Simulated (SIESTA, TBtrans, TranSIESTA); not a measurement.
# Green-function transport: 1,3-propanediamine between two Cu chains, part 4 of 4

Aim: the current through 1,3-propanediamine between two Cu chains as the bias grows, with the potential solved under bias. The current runs along the third cell vector; the first and last atoms are layers of the leads.

SIESTA 5.4.2, TranSIESTA 5.4.2 and TBtrans 5.4.2; PBEsol, numerical atomic orbitals (SZP), PseudoDojo norm-conserving files converted to PSML; Green functions with half-infinite leads (the session's first sound run).

So far, transmission at the Fermi level: step 4 (T(E) at 0 V) 0.0106; step 6 (bias -0.3 V) 0.00908. Also open channels of the lead: step 4 1.000.

In doubt: a PseudoDojo file used here is known to give poor structures and forces, which bears on pressures, cells, forces and phonons.

### 8. Transmission and current under bias, bias -0.6 V

This step: PBEsol, numerical atomic orbitals (SZP), PseudoDojo norm-conserving files converted to PSML; open system by non-equilibrium Green functions (TBtrans 5.4.2).

TBT.fdf reads:

```
TS.Voltage -0.6 eV
%block TBT.k
  1 0 0 0.0
  0 1 0 0.0
  0 0 1 0.0
%endblock TBT.k
%block TBT.Contour.line
  from -2.0125 eV to 2.0125 eV
  delta 0.025 eV
  method mid-rule
%endblock TBT.Contour.line
TBT.T.Bulk true
TBT.DOS.Gf true
TBT.T.Eig 3
TBT.Elecs.Eta 0.0001 eV
TBT.DOS.A true
TBT.Current.Orb true
%include DEV.fdf
```

Command:

```sh
$ OMP_NUM_THREADS=1 mpirun -n 2 tbtrans TBT.fdf > main.tbt-0.6.out
```

The program printed:

```text
[set-up: chosen lines alone; mixer, timer, moment and ruler lines and repeats of a warning are left out throughout]
                           *  WELCOME TO TBtrans  *
reinit: Reading from file TBT.fdf
reinit: System Label: DEV
tbt: Number of transport k-points = 1
tbt: Electronic temperature (reference)             =  300.0000 K
tbt: Voltage                                        =   -0.6000 Volts
tbt:           >> Electrodes <<
tbt: >> Left
tbt:   Chemical shift                               =   -0.300000 eV
tbt:   Electronic temperature                       =  300.000000 K
[...]
tbt:   Electronic temperature                       =  300.000000 K
tbt:   Electrode self-energy imaginary Eta          =  0.1000E-03 eV
ts:              >> TBtrans contour <<
 Left principal cell is perfect!
 Right principal cell is perfect!
Region (19): [A]-device
  [ 5 -- 23 ]
  [ 1 -- 4 ]
  [ 5 -- 6 ]
  [ 24 -- 27 ]
  [ 22 -- 23 ]
Region (4): [TRI] device region
tbt: [memory] sum of electrode and sparse: 948.363 kB
tbt: Estimated file size of DEV.TBT.nc: 8.060 MB
[...]
Currents (ensure entire Fermi function window):
Left -> Right, V [V] / I [A]: -.600000     V / -.172523E-06 A
Left -> Right, V [V] / P [W]: -.600000     V / -.467127E-07 W
```

Elapsed: 2 s, on 2 MPI ranks of Arm Neoverse V2, shared host; peak memory 0.23 GiB.

One spin; bias -0.6 V. The transmission by energy, zero at the mean Fermi level:

```tsv
energy (eV)	transmission
-2.0000	9.7e-4
-1.7500	0.00237
-1.5000	4.8e-4
-1.3750	0.0623
-1.2500	0.00554
-1.0000	0.00515
-0.7500	0.00343
-0.5000	0.00975
-0.2500	0.00911
0.0000	0.00739
0.2500	0.00531
0.5000	0.00191
0.7500	8.0e-4
1.0000	1.5e-4
1.2500	1.0e-4
1.5000	0.00265
1.7500	0.0254
2.0000	0.436
```

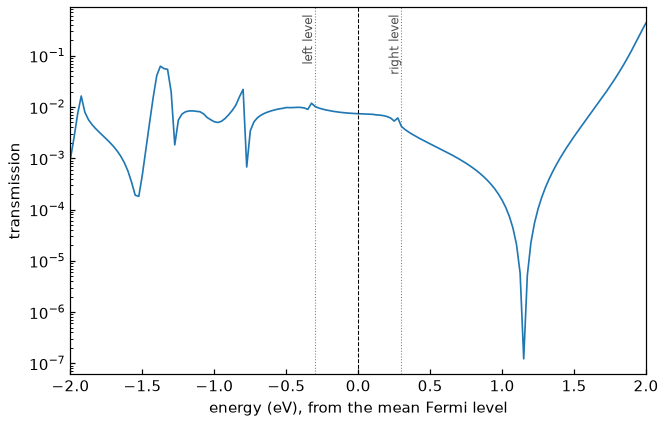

Transmission against energy.

The current is -0.345 μA for both spins, so I/V is 0.00742 G0. TBtrans prints one spin, half of that. By hand: Landauer's sum over the window from -0.3 to 0.3 eV: T at five even points is 0.0102, 0.00803, 0.00739, 0.00694, 0.00419, Simpson's rule gives a mean of 0.00742, and I ≈ 77.48 µS × 0.00742 × -0.6 V = -0.345 μA, with sharp Fermi edges.

### 9. Self-consistent junction under bias, bias -0.9 V

This step: PBEsol, numerical atomic orbitals (SZP), PseudoDojo norm-conserving files converted to PSML; open system by non-equilibrium Green functions (TranSIESTA 5.4.2).

The bias moves on to -0.9 V from the last converged density.

DEV.fdf reads:

```
SystemLabel DEV
NumberOfAtoms 27
NumberOfSpecies 4
%block ChemicalSpeciesLabel
  1 29 Cu
  2 1 H
  3 7 N
  4 6 C
%endblock ChemicalSpeciesLabel
LatticeConstant 1.0 Ang
%block LatticeVectors
  9.435306 0.000000 0.000000
  0.000000 9.000000 0.000000
  0.000000 0.000000 33.863172
%endblock LatticeVectors
AtomicCoordinatesFormat Ang
%block AtomicCoordinatesAndAtomicSpecies
  4.717653 4.500000 1.150000 1
  4.717653 4.500000 3.450000 1
  4.717653 4.500000 5.750000 1
  4.717653 4.500000 8.050000 1
  4.717653 4.500000 10.350000 1
  4.717653 4.500000 12.650000 1
  3.338071 3.685817 14.463785 2
  3.338067 5.314173 14.463787 2
  3.951644 4.499997 14.464974 3
  5.419219 3.617738 15.660391 2
  5.419215 5.382258 15.660393 2
  4.770064 4.499997 15.673171 4
  3.250003 3.616951 16.931585 2
  3.250000 5.383034 16.931586 2
  3.902105 4.499994 16.931586 4
  4.770065 4.499995 18.190001 4
  5.419217 5.382256 18.202779 2
  5.419218 3.617736 18.202782 2
  3.951644 4.499997 19.398199 3
  3.338069 5.314175 19.399384 2
  3.338069 3.685819 19.399387 2
  4.717653 4.500000 21.213172 1
  4.717653 4.500000 23.513172 1
  4.717653 4.500000 25.813172 1
  4.717653 4.500000 28.113172 1
  4.717653 4.500000 30.413172 1
  4.717653 4.500000 32.713172 1
%endblock AtomicCoordinatesAndAtomicSpecies
XC.Functional GGA
XC.Authors PBEsol
PAO.BasisSize SZP
PAO.EnergyShift 0.01 Ry
PAO.SplitNorm 0.15
Mesh.Cutoff 300 Ry
ElectronicTemperature 300 K
Spin non-polarized
MaxSCFIterations 120
SCF.MustConverge true
SCF.DM.Tolerance 0.002
SCF.H.Tolerance 0.03 eV
TS.SCF.DM.Tolerance 0.0001
TS.SCF.H.Tolerance 3.675e-04 Ry
SCF.Mixer.Method Pulay
SCF.Mixer.Weight 0.1
SCF.Mixer.History 4
WriteMullikenPop 1
%block kgrid.MonkhorstPack
  1 0 0 0.0
  0 1 0 0.0
  0 0 5 0.0
%endblock kgrid.MonkhorstPack
%block TS.Elecs
  Left
  Right
%endblock TS.Elecs
%block TS.Elec.Left
  HS ELEC.TSHS
  DM-init bulk
  chemical-potential Left
  semi-inf-direction -A3
  electrode-position 1
  bulk true
  Eta 0.0001 eV
  Out-of-core true
  tbt.Out-of-core false
%endblock TS.Elec.Left
%block TS.Elec.Right
  HS ELEC.TSHS
  DM-init bulk
  chemical-potential Right
  semi-inf-direction +A3
  electrode-position end -1
  bulk true
  Eta 0.0001 eV
  Out-of-core true
  tbt.Out-of-core false
%endblock TS.Elec.Right
%block TS.ChemPots
  Left
  Right
%endblock TS.ChemPots
%block TS.ChemPot.Left
  mu V/2
  contour.eq
    begin
      C-Left
      T-Left
    end
%endblock TS.ChemPot.Left
%block TS.Contour.C-Left
  part circle
  from -130.0 eV + V/2 to -10 kT + V/2
  points 40
  method g-legendre
%endblock TS.Contour.C-Left
%block TS.Contour.T-Left
  part tail
  from prev to inf
  points 10
  method g-fermi
%endblock TS.Contour.T-Left
%block TS.ChemPot.Right
  mu -V/2
  contour.eq
    begin
      C-Right
      T-Right
    end
%endblock TS.ChemPot.Right
%block TS.Contour.C-Right
  part circle
  from -130.0 eV - V/2 to -10 kT - V/2
  points 40
  method g-legendre
%endblock TS.Contour.C-Right
%block TS.Contour.T-Right
  part tail
  from prev to inf
  points 10
  method g-fermi
%endblock TS.Contour.T-Right
TS.Elecs.Neglect.Principal true
TS.Contours.Eq.Pole 2.5 eV
%block TS.Contours.nEq
  neq
%endblock TS.Contours.nEq
%block TS.Contour.nEq.neq
  part line
  from -|V|/2 - 5 kT to |V|/2 + 5 kT
  delta 0.02 eV
  method mid-rule
%endblock TS.Contour.nEq.neq
SaveElectrostaticPotential true
DM.UseSaveDM true
SolutionMethod transiesta
TS.Voltage -0.9 eV
TS.SCF.dQ.Converge false
TS.Contours.nEq.Eta 0.005 eV
```

Command:

```sh
$ OMP_NUM_THREADS=1 mpirun -n 2 siesta DEV.fdf > main.scf-0.9.out
```

The program printed:

```text
[...]
initatomlists: Number of atoms, orbitals, and projectors:     27   241   306
siesta: k-grid: Number of k-points = 3
ts: Voltage                                         =   -0.9000 Volts
Attempting to read DM, EDM from TSDE file... Succeeded...
InitMesh: MESH = 100 x 96 x 360 = 3456000
[...]
iscf     Eharris(eV)        E_KS(eV)     FreeEng(eV)     dDmax    Ef(eV) dHmax(eV)
[...]
ts-scf:   22   -74770.214032   -74770.211915   -74770.211915  0.000459 -3.050874  0.013303
ts-q:   107.352    75.638     0.421    75.638     0.422 -0.168E+00
[...]
ts-q:   107.351    75.638     0.421    75.638     0.422 -0.168E+00
ts-scf:   25   -74770.210490   -74770.210410   -74770.210410  0.000014 -3.050874  0.001620
[...]
SCF Convergence by DM+H criterion
max |DM_out - DM_in|         :     0.0000136935
max |H_out - H_in|      (eV) :     0.0016196939
     Q(TS) - Q(dev)          :    -0.1679108325
SCF cycle converged after 25 iterations
Total charge                  [Q]  :    259.83209
Excess charge                [dQ]  : -1.67911E-01
siesta:         Total =  -63002.548041
siesta:         Fermi =      -3.050874
dhscf: Vacuum level (max, mean) =    0.482509   -0.668058 eV
Job completed
```

Run time: 40 s. Hardware: 2 MPI ranks; peak memory 0.83 GiB.

Electrostatic, mean over the points within 1.5 Å of the atoms' projections. Potential energy less that at 0 V, bias -0.9 V against z:

```tsv
z (Å)	potential energy less that at 0 V, bias -0.9 V (eV)
0	-0.45
2	-0.439
4	-0.429
6	-0.422
8	-0.428
10	-0.412
12	-0.386
14	-0.240
16	-0.0691
18	0.100
20	0.266
22	0.396
24	0.415
26	0.430
28	0.425
30	0.432
32	0.443
```

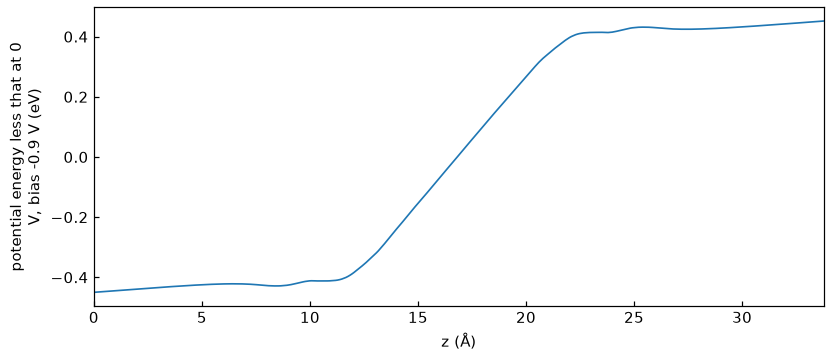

Potential energy less that at 0 V, bias -0.9 V against z.

The open region is not held to a fixed charge; it ends 0.17 electron under neutrality, which is much: levels can be shifted.

### 10. Comparing the runs

Results by setting:

```tsv
bias (V)	excess charge of the open region (e)
-0.9	-0.168
-0.6	-0.168
-0.3	-0.168
```

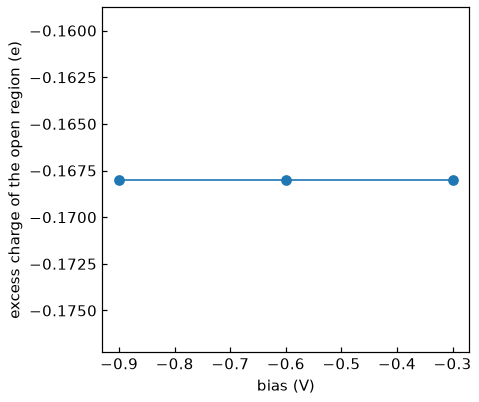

The series as plots.

The runs together. Potential energy less that at 0 V against z:

```tsv
z (Å)	-0.9 (eV)	-0.6 (eV)	-0.3 (eV)
0.0	-0.45	-0.3	-0.150
2.5	-0.437	-0.291	-0.146
5.0	-0.425	-0.283	-0.142
7.5	-0.424	-0.283	-0.142
10.0	-0.412	-0.275	-0.137
12.5	-0.357	-0.239	-0.120
15.0	-0.154	-0.105	-0.0532
17.5	0.0581	0.0366	0.0173
20.0	0.266	0.176	0.0872
22.5	0.411	0.274	0.137
25.0	0.430	0.286	0.143
27.5	0.425	0.283	0.141
30.0	0.432	0.288	0.144
32.5	0.445	0.297	0.148
```

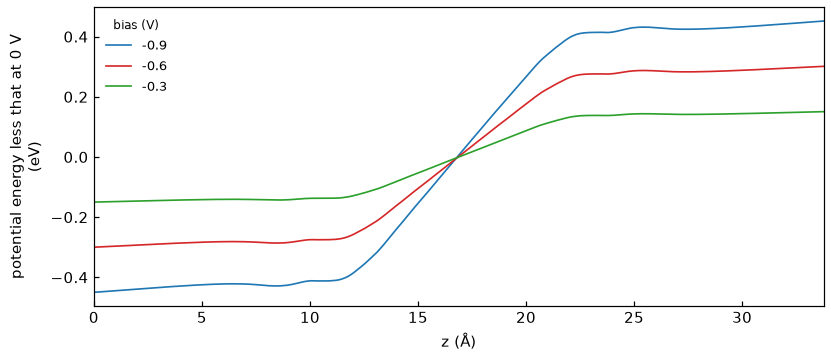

Potential energy less that at 0 V against z.

### 11. Transmission and current under bias, bias -0.9 V

This step: PBEsol, numerical atomic orbitals (SZP), PseudoDojo norm-conserving files converted to PSML; open system by non-equilibrium Green functions (TBtrans 5.4.2).

TBT.fdf, as its differences from that of step 8:

```diff
@@ -1,2 +1,2 @@
-TS.Voltage -0.6 eV
+TS.Voltage -0.9 eV
 %block TBT.k
```

Command:

```sh
$ OMP_NUM_THREADS=1 mpirun -n 2 tbtrans TBT.fdf > main.tbt-0.9.out
```

The program printed:

```text
[set-up: chosen lines alone; mixer, timer, moment and ruler lines and repeats of a warning are left out throughout]
                           *  WELCOME TO TBtrans  *
reinit: Reading from file TBT.fdf
reinit: System Label: DEV
tbt: Number of transport k-points = 1
tbt: Electronic temperature (reference)             =  300.0000 K
tbt: Voltage                                        =   -0.9000 Volts
tbt:           >> Electrodes <<
tbt: >> Left
tbt:   Chemical shift                               =   -0.450000 eV
tbt:   Electronic temperature                       =  300.000000 K
[...]
tbt:   Electronic temperature                       =  300.000000 K
tbt:   Electrode self-energy imaginary Eta          =  0.1000E-03 eV
ts:              >> TBtrans contour <<
 Left principal cell is perfect!
 Right principal cell is perfect!
Region (19): [A]-device
  [ 5 -- 23 ]
  [ 1 -- 4 ]
  [ 5 -- 6 ]
  [ 24 -- 27 ]
  [ 22 -- 23 ]
Region (4): [TRI] device region
tbt: [memory] sum of electrode and sparse: 948.363 kB
tbt: Estimated file size of DEV.TBT.nc: 8.060 MB
[...]
Currents (ensure entire Fermi function window):
Left -> Right, V [V] / I [A]: -.900000     V / -.221102E-06 A
Left -> Right, V [V] / P [W]: -.900000     V / -.915035E-07 W
```

Elapsed: 2 s, on 2 MPI ranks; peak memory 0.23 GiB.

One spin; bias -0.9 V. Table of transmission by energy, zero at the mean Fermi level:

```tsv
energy (eV)	transmission
-2.0000	0.00619
-1.7500	0.00264
-1.5000	7.0e-4
-1.2500	0.0638
-1.0000	0.0101
-0.7500	0.00902
-0.5000	0.00714
-0.2500	0.00680
0.0000	0.00610
0.2500	0.00616
0.5000	0.00242
0.7500	8.6e-4
1.0000	1.5e-4
1.2500	1.3e-4
1.5000	0.00304
1.7500	0.0316
2.0000	0.612
```

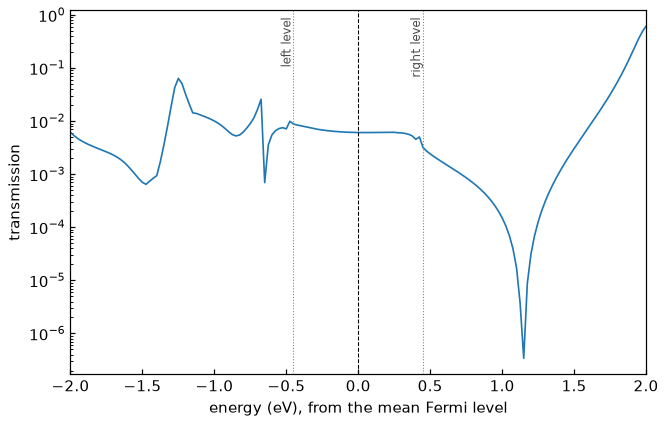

Transmission, plotted against energy.

The current is -0.442 μA for both spins, so I/V is 0.00634 G0. TBtrans prints one spin, half of that. By hand: Landauer's sum over the window from -0.45 to 0.45 eV: T at five even points is 0.00882, 0.00666, 0.00610, 0.00616, 0.00319, Simpson's rule gives a mean of 0.00629, and I ≈ 77.48 µS × 0.00629 × -0.9 V = -0.439 μA, with sharp Fermi edges.

### 12. The series together

The series side by side:

```tsv
bias (V)	current (A, both spins)
-0.9	-4.42e-7
-0.6	-3.45e-7
-0.3	-2.08e-7
```

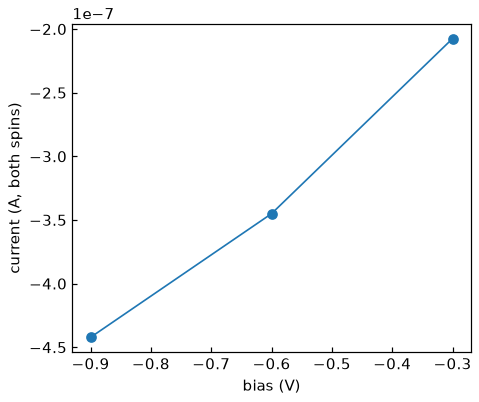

The series as plots.

The runs together. Table of transmission by energy, zero at the mean Fermi level:

```tsv
energy (eV)	-0.9	-0.6	-0.3
-2.0000	0.00619	9.7e-4	1.1e-6
-1.7500	0.00264	0.00237	0.00145
-1.5000	7.0e-4	4.8e-4	0.0860
-1.2500	0.0638	0.00554	0.00919
-1.0000	0.0101	0.00515	0.00860
-0.7500	0.00902	0.00343	0.00737
-0.5000	0.00714	0.00975	0.00938
-0.2500	0.00680	0.00911	0.0109
0.0000	0.00610	0.00739	0.00908
0.2500	0.00616	0.00531	0.00367
0.5000	0.00242	0.00191	0.00173
0.7500	8.6e-4	8.0e-4	7.7e-4
1.0000	1.5e-4	1.5e-4	1.5e-4
1.2500	1.3e-4	1.0e-4	9.3e-5
1.5000	0.00304	0.00265	0.00247
1.7500	0.0316	0.0254	0.0228
2.0000	0.612	0.436	0.364
```

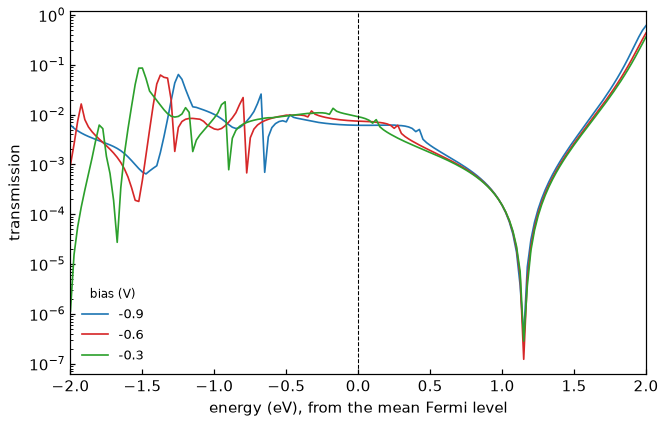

Transmission against energy.

### 13. The I-V curve

This step: PBEsol, numerical atomic orbitals (SZP), PseudoDojo norm-conserving files converted to PSML; open system by non-equilibrium Green functions (SIESTA post-processed).

The currents of all voltages are gathered, beside the estimate that a fixed zero-bias T(E) would give.

Current through one cell, both spins against bias:

```tsv
bias (V)	self-consistent (μA)	from the zero-bias transmission (μA)
0.000	0	0
-0.300	-0.208	-0.218
-0.600	-0.345	-0.395
-0.900	-0.442	-0.543
```

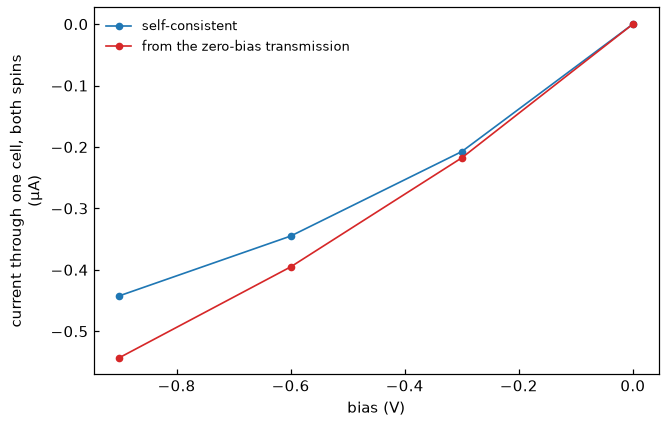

Current through one cell, both spins, plotted against bias.

### 14. Results

| Item | Value |
| --- | --- |
| conductance, first run | 0.0105 G₀ |
| current at -0.9 V, first run | -0.442 μA |

The junction conducts 0.0105 G0 at zero bias and carries -0.442 μA at -0.9 V. The junction passes 0.54 % of what the lead's channels allow (their thermal mean is 1.96), which is tunnelling. At -0.9 V the self-consistent current is 0.81 times what the zero-bias transmission gives. The geometry stands as built, unrelaxed; at zero bias the first case bears forces up to 3.5 eV/Å on atoms away from the electrode layers. The open region's charge is off by over 0.1 electron in 4 of the runs shown, so levels there can be shifted. Semilocal functionals misplace molecular levels, as a rule towards the Fermi level. A band edge of the lead lies within 0.04 eV of the Fermi level in the case first run, so small shifts move those values. The leads are evenly spaced chains of single atoms, an idealisation: real ones can dimerise or buckle, and some carry moments.

[Logs are printed without paths, hosts, clocks, repeated set-up lines and the standing remarks that a program may print on its own settings, such as how far it seeks lower states.]

[Hosts, paths, dates, database ids (printed as entryN), source tags and the programs' standing remarks are cut or masked in the printed files.]

[The hand estimate by Mott's formula is printed only where it lies within 25 % of the full integral.]
